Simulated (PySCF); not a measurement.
# VH8O4 (+2): ligand-field states

What do calculations give for the ligand-field states of VH8O4 (+2)?

Computed with PySCF 2.14.0 and routines of our own; the level stands in each step. Atoms count from 0.

## Step 1: The system as given

13 atoms, charge 2, states of the metal's open shell are computed; geometry from: model geometry, bond lengths from ionic radii.

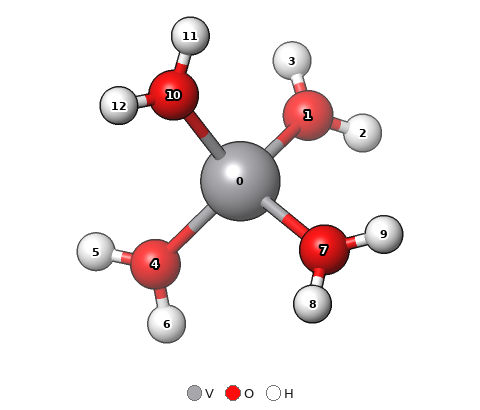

The starting geometry (vanadium grey, oxygen red, hydrogen white); sticks join atoms by distance alone.

## Step 2: Ligand-field states: state-averaged CASSCF

Job settings and geometry (Å):

```
{"job": {"kind": "lf", "basis": {"metal": "x2c-TZVPall", "ligand": "x2c-SVPall"}, "nevpt": true}, "charge": 2, "metal": "V", "open_shell": "d3"}
V      0.000000     0.000000     0.000000
O      1.172021     1.172021     1.172021
H      0.955990     2.052005     1.503998
H      2.052005     0.955990     1.503998
O     -1.172021    -1.172021     1.172021
H     -0.955990    -2.052005     1.503998
H     -2.052005    -0.955990     1.503998
O     -1.172021     1.172021    -1.172021
H     -2.052005     0.955990    -1.503998
H     -0.955990     2.052005    -1.503998
O      1.172021    -1.172021    -1.172021
H      2.052005    -0.955990    -1.503998
H      0.955990    -2.052005    -1.503998
```

Level: state-averaged CASSCF of the metal d shell, SC-NEVPT2 on the averaged canonical orbitals, state-interaction spin-orbit coupling.

Run with:

```sh
$ OMP_NUM_THREADS=1 python lf_run.py task.json out
```

This one command runs all jobs of the session in turn.

The program printed:

```text
basis functions 144, electrons 61, active (3e, 5o)
stage 1: DIIS on the effective Fock matrix, level shift 0.30
cycle   1  E = -1250.5565533446  dE = -1.251e+03  max|g| = 1.099e+00
cycle   2  E = -1251.5239993927  dE = -9.674e-01  max|g| = 7.325e-01
cycle   3  E = -1251.6779476536  dE = -1.539e-01  max|g| = 2.691e-01
cycle   4  E = -1251.7335099605  dE = -5.556e-02  max|g| = 4.629e-02
cycle   5  E = -1251.7369335060  dE = -3.424e-03  max|g| = 2.230e-02
cycle   6  E = -1251.7377956095  dE = -8.621e-04  max|g| = 1.067e-02
cycle   7  E = -1251.7380184808  dE = -2.229e-04  max|g| = 5.456e-03
cycle   8  E = -1251.7380517433  dE = -3.326e-05  max|g| = 2.810e-03
cycle   9  E = -1251.7380573236  dE = -5.580e-06  max|g| = 1.476e-03
cycle  10  E = -1251.7380592589  dE = -1.935e-06  max|g| = 7.075e-04
cycle  11  E = -1251.7380595931  dE = -3.342e-07  max|g| = 3.336e-04
cycle  12  E = -1251.7380596496  dE = -5.645e-08  max|g| = 1.601e-04
cycle  13  E = -1251.7380596647  dE = -1.509e-08  max|g| = 7.195e-05
cycle  14  E = -1251.7380596679  dE = -3.229e-09  max|g| = 3.718e-05
cycle  15  E = -1251.7380596687  dE = -8.511e-10  max|g| = 1.823e-05
cycle  16  E = -1251.7380596689  dE = -1.864e-10  max|g| = 9.636e-06
converged average energy = -1251.7380596689

 mult deg   label        CASSCF/cm-1   NEVPT2/cm-1
   4   2   4E                  0.0           0.0
   4   1   4A2               969.2        1326.7
   4   1   4B2              2638.3        2418.4
   4   2   4E               5817.7        6418.9
   2   1   2A1              9738.8        7297.7
   4   1   4B1              9864.2       10590.2
   2   1   2B1             12909.5       11222.4
   2   2   2E              13631.7       11372.8
   2   2   2E              15191.2       13562.5
   2   1   2A2             15485.3       14123.9
   2   1   2B2             16106.9       14466.2
   4   2   4E              16944.0       14859.9
   2   1   2A1             17091.4       15385.1
   4   1   4A2             18273.3       16271.9
   2   2   2E              18593.0       16374.0
   2   1   2A2             19889.9       17556.3
   2   1   2A2             21133.6       19607.4
   2   1   2B1             22473.1       20208.0
   2   1   2B2             22178.3       20402.8
   2   2   2E              22388.6       20824.0
   2   2   2E              23295.6       21992.9
   2   2   2E              25147.3       23330.2
   2   1   2A1             24416.7       23339.3
   2   1   2B2             25923.1       23387.4
   2   1   2B1             26666.1       24700.4
   2   1   2A2             25965.6       24729.4
   2   1   2A1             26968.2       24780.5
   2   2   2E              26923.4       24969.1
   2   1   2B2             34495.7       29883.6
   2   2   2E              35263.0       31138.8
   2   1   2B1             35715.4       31457.6
   2   2   2E              35779.0       31536.5
   2   1   2A2             35795.6       31738.5
   2   1   2B1             53513.5       45532.2
   2   1   2B2             53412.6       45747.6
   2   1   2A1             54873.2       47033.9
   2   2   2E              54663.7       47062.4

spin-orbit levels / cm-1
      0.00  x2  4E 1.00
     55.71  x2  4E 0.99
    107.88  x2  4E 0.99
    173.14  x2  4E 0.99
   1431.46  x2  4A2 0.99
   1435.73  x2  4A2 0.98
   2520.09  x2  4B2 1.00
   2532.93  x2  4B2 0.99
   6458.27  x2  4E 1.00
   6494.50  x2  4E 1.00
   6533.11  x2  4E 1.00
   6578.38  x2  4E 0.99
   7400.45  x2  2A1 0.99
  10690.62  x2  4B1 0.99
  10694.10  x2  4B1 0.99
  11300.08  x2  2B1 0.91 2E 0.09
  11452.31  x2  2E 0.99
  11530.70  x2  2E 0.91 2B1 0.09
  13634.39  x2  2E 0.99
  13677.40  x2  2E 0.98
  14230.62  x2  2A2 0.97
  14584.10  x2  2B2 0.99
  14870.96  x2  4E 0.99
  14912.44  x2  4E 0.98
  14963.82  x2  4E 0.99
  15031.66  x2  4E 1.00
  15470.27  x2  2A1 0.98
  16292.68  x2  4A2 0.77 2E 0.22
  16332.20  x2  4A2 0.71 2E 0.27
  16495.80  x2  2E 0.70 4A2 0.29
```

Wall time 8.8 s (1 thread of Arm Neoverse V1, shared host); peak memory 0.3 GiB.

Key values:

```tsv
quantity	value
spin-orbit constant ζ	162 cm⁻¹
```

Powder susceptibility:

```tsv
T (K)	χT (cm³ K/mol)	μ(eff)
2	0.542	2.08
5	0.586	2.16
10	0.659	2.29
20	0.795	2.52
30	0.909	2.70
50	1.087	2.95
75	1.250	3.16
100	1.369	3.31
150	1.527	3.50
200	1.629	3.61
250	1.704	3.69
300	1.764	3.76
```

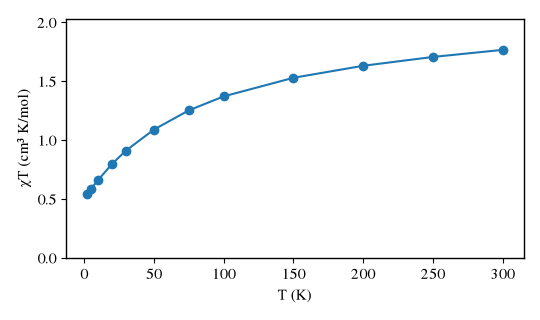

χT against temperature.

## Step 3: Ligand-field states: state-averaged CASSCF (angle to the S4 axis at 45°)

Job settings and geometry (Å):

```
{"job": {"kind": "lf", "basis": {"metal": "x2c-TZVPall", "ligand": "x2c-SVPall"}, "nevpt": true, "reuse": true}, "charge": 2, "metal": "V", "open_shell": "d3"}
V      0.000000     0.000000     0.000000
O      1.015000     1.015000     1.435427
H      0.754492     1.850508     1.842013
H      1.850508     0.754492     1.842013
O     -1.015000    -1.015000     1.435427
H     -0.754492    -1.850508     1.842013
H     -1.850508    -0.754492     1.842013
O     -1.015000     1.015000    -1.435427
H     -1.850508     0.754492    -1.842013
H     -0.754492     1.850508    -1.842013
O      1.015000    -1.015000    -1.435427
H      1.850508    -0.754492    -1.842013
H      0.754492    -1.850508    -1.842013
```

Level: state-averaged CASSCF of the metal d shell, SC-NEVPT2 on the averaged canonical orbitals, state-interaction spin-orbit coupling.

The program printed:

```text
basis functions 144, electrons 61, active (3e, 5o)
start from the orbitals of the previous structure
stage 1: DIIS on the effective Fock matrix, level shift 0.30
cycle   1  E = -1249.1487364553  dE = -1.249e+03  max|g| = 1.998e+00
cycle   2  E = -1251.5149573795  dE = -2.366e+00  max|g| = 5.913e-01
cycle   3  E = -1251.7026630391  dE = -1.877e-01  max|g| = 1.450e-01
cycle   4  E = -1251.7261677008  dE = -2.350e-02  max|g| = 5.601e-02
cycle   5  E = -1251.7307220537  dE = -4.554e-03  max|g| = 2.359e-02
cycle   6  E = -1251.7317912643  dE = -1.069e-03  max|g| = 1.227e-02
cycle   7  E = -1251.7320828158  dE = -2.916e-04  max|g| = 5.951e-03
cycle   8  E = -1251.7321642339  dE = -8.142e-05  max|g| = 3.341e-03
cycle   9  E = -1251.7321834169  dE = -1.918e-05  max|g| = 1.730e-03
cycle  10  E = -1251.7321872529  dE = -3.836e-06  max|g| = 9.033e-04
cycle  11  E = -1251.7321880905  dE = -8.376e-07  max|g| = 4.458e-04
cycle  12  E = -1251.7321882480  dE = -1.576e-07  max|g| = 2.173e-04
cycle  13  E = -1251.7321882808  dE = -3.275e-08  max|g| = 1.064e-04
cycle  14  E = -1251.7321882879  dE = -7.095e-09  max|g| = 5.065e-05
cycle  15  E = -1251.7321882896  dE = -1.683e-09  max|g| = 2.343e-05
cycle  16  E = -1251.7321882900  dE = -4.636e-10  max|g| = 1.064e-05
cycle  17  E = -1251.7321882901  dE = -1.094e-10  max|g| = 4.749e-06
converged average energy = -1251.7321882901

 mult deg   label        CASSCF/cm-1   NEVPT2/cm-1
   4   1   4A2                 0.0           0.0
   4   2   4E               2363.0        2389.3
   4   1   4B2              5959.3        6030.0
   4   2   4E               5710.6        6054.5
   2   1   2A1             11390.6        8914.0
   4   1   4B1             10324.6       11037.1
   2   1   2A2             14561.0       12944.7
   2   1   2B1             14880.5       12960.9
   2   2   2E              15644.6       13497.1
   4   2   4E              16647.9       14517.6
   2   1   2B2             16626.0       14845.1
   2   2   2E              17545.0       16002.4
   2   1   2A2             20066.1       17286.3
   2   1   2A1             18763.6       17437.4
   2   2   2E              19264.0       17464.5
   4   1   4A2             22649.2       20605.0
   2   2   2E              22659.8       20796.7
   2   1   2A1             23059.9       21062.3
   2   1   2B2             23389.8       21521.5
   2   1   2A2             23512.3       21983.3
   2   1   2B1             24032.3       22094.2
   2   2   2E              23858.7       22680.5
   2   2   2E              24779.9       22745.5
   2   1   2B2             26598.3       23645.5
   2   2   2E              27099.7       24445.7
   2   1   2B1             27349.2       24910.8
   2   1   2A1             27324.6       25353.8
   2   1   2A2             27718.4       26409.1
   2   2   2E              35383.5       31128.2
   2   1   2B2             36588.0       32223.3
   2   1   2B1             37040.1       32859.8
   2   2   2E              38314.7       34282.5
   2   1   2A2             38245.5       34312.0
   2   1   2B1             52691.4       44796.0
   2   1   2B2             53744.0       46290.3
   2   2   2E              56261.7       48424.7
   2   1   2A1             58300.2       50331.8

spin-orbit levels / cm-1
      0.00  x2  4A2 0.99
     14.43  x2  4A2 1.00
   2366.54  x2  4E 1.00
   2400.23  x2  4E 1.00
   2420.79  x2  4E 1.00
   2442.63  x2  4E 0.99
   5958.62  x2  4E 1.00
   6032.69  x2  4E 0.99
   6048.42  x2  4B2 1.00
   6061.25  x2  4B2 0.98
   6112.43  x2  4E 1.00
   6197.86  x2  4E 1.00
   8934.92  x2  2A1 1.00
  11062.84  x2  4B1 1.00
  11062.89  x2  4B1 1.00
  12958.96  x2  2A2 0.99
  12973.74  x2  2B1 0.99
  13490.19  x2  2E 0.99
  13555.27  x2  2E 0.98
  14447.07  x2  4E 0.99
  14504.55  x2  4E 0.99
  14558.66  x2  4E 0.99
  14612.09  x2  4E 0.98
  14888.91  x2  2B2 0.97
  16004.40  x2  2E 1.00
  16051.38  x2  2E 1.00
  17270.08  x2  2A2 0.69 2A1 0.26 2E 0.05
  17378.70  x2  2E 0.73 2A2 0.17 2A1 0.10
  17545.64  x2  2A1 0.65 2E 0.22 2A2 0.13
  17577.10  x2  2E 1.00
```

Wall time 6.6 s (1 thread of Arm Neoverse V1, shared host); peak memory 0.3 GiB.

From this job:

```tsv
quantity	value
spin-orbit constant ζ	161 cm⁻¹
```

Powder susceptibility:

```tsv
T (K)	χT (cm³ K/mol)	μ(eff)
2	1.077	2.94
20	1.583	3.56
100	1.704	3.69
300	1.814	3.81
```

## Step 4: Ligand-field states: state-averaged CASSCF (angle to the S4 axis at 50°)

Job settings and geometry (Å):

```
{"job": {"kind": "lf", "basis": {"metal": "x2c-TZVPall", "ligand": "x2c-SVPall"}, "nevpt": true, "reuse": true}, "charge": 2, "metal": "V", "open_shell": "d3"}
V      0.000000     0.000000     0.000000
O      1.099601     1.099601     1.304859
H      0.863056     1.959072     1.674462
H      1.959072     0.863056     1.674462
O     -1.099601    -1.099601     1.304859
H     -0.863056    -1.959072     1.674462
H     -1.959072    -0.863056     1.674462
O     -1.099601     1.099601    -1.304859
H     -1.959072     0.863056    -1.674462
H     -0.863056     1.959072    -1.674462
O      1.099601    -1.099601    -1.304859
H      1.959072    -0.863056    -1.674462
H      0.863056    -1.959072    -1.674462
```

With the program's defaults for keys left out, this is: state-averaged CASSCF of the metal d shell, SC-NEVPT2 on the averaged canonical orbitals, state-interaction spin-orbit coupling.

The program printed:

```text
basis functions 144, electrons 61, active (3e, 5o)
start from the orbitals of the previous structure
stage 1: DIIS on the effective Fock matrix, level shift 0.30
cycle   1  E = -1250.9465225685  dE = -1.251e+03  max|g| = 1.553e+00
cycle   2  E = -1251.6713586883  dE = -7.248e-01  max|g| = 3.087e-01
cycle   3  E = -1251.7279838809  dE = -5.663e-02  max|g| = 7.114e-02
cycle   4  E = -1251.7352562951  dE = -7.272e-03  max|g| = 3.230e-02
cycle   5  E = -1251.7365231833  dE = -1.267e-03  max|g| = 1.649e-02
cycle   6  E = -1251.7368103776  dE = -2.872e-04  max|g| = 7.914e-03
cycle   7  E = -1251.7368808405  dE = -7.046e-05  max|g| = 3.721e-03
cycle   8  E = -1251.7368996002  dE = -1.876e-05  max|g| = 1.667e-03
cycle   9  E = -1251.7369037266  dE = -4.126e-06  max|g| = 6.732e-04
cycle  10  E = -1251.7369045845  dE = -8.579e-07  max|g| = 2.821e-04
cycle  11  E = -1251.7369047746  dE = -1.901e-07  max|g| = 1.248e-04
cycle  12  E = -1251.7369048114  dE = -3.681e-08  max|g| = 6.358e-05
cycle  13  E = -1251.7369048192  dE = -7.810e-09  max|g| = 3.267e-05
cycle  14  E = -1251.7369048210  dE = -1.763e-09  max|g| = 1.571e-05
cycle  15  E = -1251.7369048214  dE = -3.936e-10  max|g| = 7.689e-06
converged average energy = -1251.7369048214

 mult deg   label        CASSCF/cm-1   NEVPT2/cm-1
   4   1   4A2                 0.0           0.0
   4   2   4E                863.0         673.0
   4   1   4B2              3978.3        3622.7
   4   2   4E               5290.3        5546.1
   2   1   2A1             10107.1        7453.9
   4   1   4B1              9716.9       10159.8
   2   1   2B1             13589.8       11659.3
   2   2   2E              14275.3       11813.9
   2   1   2A2             14564.4       12911.2
   4   2   4E              16330.9       13989.2
   2   1   2B2             16151.8       14286.6
   2   2   2E              16089.8       14306.9
   2   1   2A1             17914.2       16243.3
   2   2   2E              18636.4       16419.8
   2   1   2A2             19697.1       16969.4
   4   1   4A2             20126.8       17905.1
   2   1   2A2             21886.5       20014.2
   2   2   2E              22206.5       20220.5
   2   1   2B2             22320.3       20241.1
   2   1   2B1             23108.0       20805.8
   2   1   2A1             22982.0       21125.6
   2   2   2E              23184.6       21703.7
   2   1   2B2             25975.0       22980.5
   2   2   2E              25933.8       23046.7
   2   2   2E              25184.7       23450.1
   2   1   2B1             26580.3       24106.5
   2   1   2A1             26666.2       24368.5
   2   1   2A2             26458.5       24991.5
   2   1   2B2             35056.4       30344.0
   2   2   2E              34926.8       30524.3
   2   1   2B1             35987.7       31553.0
   2   2   2E              36536.9       32175.9
   2   1   2A2             36572.6       32341.7
   2   1   2B1             52402.5       44164.2
   2   1   2B2             53104.3       45306.0
   2   2   2E              55025.2       47054.4
   2   1   2A1             56203.4       48061.1

spin-orbit levels / cm-1
      0.00  x2  4A2 0.95 4E 0.05
     28.74  x2  4A2 0.97
    641.94  x2  4E 1.00
    709.03  x2  4E 0.97
    751.18  x2  4E 0.99
    804.58  x2  4E 0.96 4A2 0.04
   3670.37  x2  4B2 1.00
   3682.78  x2  4B2 1.00
   5513.79  x2  4E 1.00
   5563.53  x2  4E 1.00
   5617.21  x2  4E 1.00
   5677.50  x2  4E 1.00
   7502.45  x2  2A1 1.00
  10211.05  x2  4B1 1.00
  10212.55  x2  4B1 1.00
  11687.59  x2  2B1 0.92 2E 0.08
  11835.71  x2  2E 0.99
  11916.09  x2  2E 0.92 2B1 0.08
  12949.56  x2  2A2 0.99
  13948.53  x2  4E 0.99
  13999.06  x2  4E 0.99
  14051.92  x2  4E 0.99
  14108.97  x2  4E 0.99
  14291.29  x2  2E 0.58 2B2 0.41
  14387.78  x2  2E 0.99
  14392.53  x2  2B2 0.58 2E 0.41
  16224.00  x2  2A1 0.73 2E 0.26
  16468.62  x2  2E 0.73 2A1 0.26
  16547.66  x2  2E 0.99
  17037.72  x2  2A2 0.99
```

Wall time 6.3 s (1 thread of Arm Neoverse V1, shared host); peak memory 0.3 GiB.

From this job:

```tsv
quantity	value
spin-orbit constant ζ	161 cm⁻¹
```

Powder susceptibility:

```tsv
T (K)	χT (cm³ K/mol)	μ(eff)
2	0.788	2.51
20	1.148	3.03
100	1.453	3.41
300	1.737	3.73
```

## Step 5: Ligand-field states: state-averaged CASSCF (angle to the S4 axis at 60°)

Job settings and geometry (Å):

```
{"job": {"kind": "lf", "basis": {"metal": "x2c-TZVPall", "ligand": "x2c-SVPall"}, "nevpt": true, "reuse": true}, "charge": 2, "metal": "V", "open_shell": "d3"}
V      0.000000     0.000000     0.000000
O      1.243116     1.243116     1.015000
H      1.047222     2.143238     1.302500
H      2.143238     1.047222     1.302500
O     -1.243116    -1.243116     1.015000
H     -1.047222    -2.143238     1.302500
H     -2.143238    -1.047222     1.302500
O     -1.243116     1.243116    -1.015000
H     -2.143238     1.047222    -1.302500
H     -1.047222     2.143238    -1.302500
O      1.243116    -1.243116    -1.015000
H      2.143238    -1.047222    -1.302500
H      1.047222    -2.143238    -1.302500
```

Method: state-averaged CASSCF of the metal d shell, SC-NEVPT2 on the averaged canonical orbitals, state-interaction spin-orbit coupling.

The program printed:

```text
basis functions 144, electrons 61, active (3e, 5o)
start from the orbitals of the previous structure
stage 1: DIIS on the effective Fock matrix, level shift 0.30
cycle   1  E = -1249.1222882180  dE = -1.249e+03  max|g| = 1.996e+00
cycle   2  E = -1251.5085259504  dE = -2.386e+00  max|g| = 4.831e-01
cycle   3  E = -1251.7058081924  dE = -1.973e-01  max|g| = 1.388e-01
cycle   4  E = -1251.7311649211  dE = -2.536e-02  max|g| = 6.490e-02
cycle   5  E = -1251.7358869281  dE = -4.722e-03  max|g| = 2.932e-02
cycle   6  E = -1251.7369926971  dE = -1.106e-03  max|g| = 1.409e-02
cycle   7  E = -1251.7372803259  dE = -2.876e-04  max|g| = 7.032e-03
cycle   8  E = -1251.7373593157  dE = -7.899e-05  max|g| = 3.674e-03
cycle   9  E = -1251.7373778947  dE = -1.858e-05  max|g| = 1.702e-03
cycle  10  E = -1251.7373816882  dE = -3.793e-06  max|g| = 8.121e-04
cycle  11  E = -1251.7373825354  dE = -8.472e-07  max|g| = 3.847e-04
cycle  12  E = -1251.7373827052  dE = -1.699e-07  max|g| = 1.924e-04
cycle  13  E = -1251.7373827412  dE = -3.596e-08  max|g| = 9.597e-05
cycle  14  E = -1251.7373827497  dE = -8.466e-09  max|g| = 4.594e-05
cycle  15  E = -1251.7373827517  dE = -2.024e-09  max|g| = 2.159e-05
cycle  16  E = -1251.7373827522  dE = -5.209e-10  max|g| = 1.052e-05
cycle  17  E = -1251.7373827523  dE = -1.148e-10  max|g| = 5.051e-06
converged average energy = -1251.7373827523

 mult deg   label        CASSCF/cm-1   NEVPT2/cm-1
   4   2   4E                  0.0           0.0
   4   1   4B2              2050.1        1957.6
   4   1   4A2              3206.8        3735.3
   2   1   2A1             10519.6        8110.0
   4   2   4E               7635.7        8480.0
   2   1   2B1             13058.6       11296.8
   2   2   2E              13898.8       11776.9
   4   1   4B1             11112.1       12126.8
   2   2   2E              15077.1       13413.3
   2   1   2B2             16566.8       14975.9
   2   1   2A1             16830.6       15093.1
   4   1   4A2             17310.2       15366.2
   2   1   2A2             17299.9       15877.1
   2   2   2E              19209.5       16825.6
   4   2   4E              18894.0       17004.2
   2   1   2A2             20727.6       18991.5
   2   1   2B1             22313.3       19998.4
   2   1   2A2             21811.6       20481.1
   2   1   2B2             23450.0       21884.5
   2   2   2E              23578.2       22486.2
   2   2   2E              24359.2       22679.6
   2   1   2B2             26339.7       24046.5
   2   2   2E              25586.4       24336.9
   2   1   2A2             26690.7       25473.3
   2   1   2A1             26592.8       25713.6
   2   1   2B1             27828.4       26242.2
   2   1   2A1             29431.0       27625.8
   2   2   2E              29867.1       28205.7
   2   1   2B2             35473.5       31011.0
   2   2   2E              36255.9       32179.2
   2   1   2B1             36389.5       32188.3
   2   1   2A2             36308.3       32401.7
   2   2   2E              36923.5       32839.0
   2   1   2A1             54589.4       47021.4
   2   1   2B2             55103.3       47486.2
   2   2   2E              55680.7       48493.6
   2   1   2B1             56763.2       49139.0

spin-orbit levels / cm-1
      0.00  x2  4E 0.99
     68.13  x2  4E 1.00
    132.99  x2  4E 0.99
    204.13  x2  4E 1.00
   2074.58  x2  4B2 0.99
   2088.28  x2  4B2 0.99
   3841.12  x2  4A2 1.00
   3847.39  x2  4A2 1.00
   8216.26  x2  2A1 0.98
   8542.36  x2  4E 1.00
   8570.14  x2  4E 1.00
   8601.13  x2  4E 0.99
   8648.75  x2  4E 0.98
  11399.24  x2  2B1 0.98
  11859.33  x2  2E 0.97
  11932.19  x2  2E 0.97
  12246.39  x2  4B1 0.98
  12253.91  x2  4B1 0.97
  13497.95  x2  2E 1.00
  13557.49  x2  2E 1.00
  15108.95  x2  2B2 0.99
  15194.72  x2  2A1 0.98
  15451.12  x2  4A2 0.98
  15468.28  x2  4A2 0.98
  15988.77  x2  2A2 0.99
  16826.22  x2  2E 0.74 4E 0.25
  16901.25  x2  2E 0.68 4E 0.29
  17034.87  x2  4E 0.99
  17182.21  x2  4E 0.75 2E 0.24
  17186.66  x2  4E 1.00
```

It took 6.6 s on 1 thread of Arm Neoverse V1, shared host; peak memory 0.3 GiB.

From this job:

```tsv
quantity	value
spin-orbit constant ζ	162 cm⁻¹
```

Powder susceptibility:

```tsv
T (K)	χT (cm³ K/mol)	μ(eff)
2	0.487	1.97
20	0.707	2.38
100	1.309	3.24
300	1.760	3.75
```

[end of part 1 of 2]
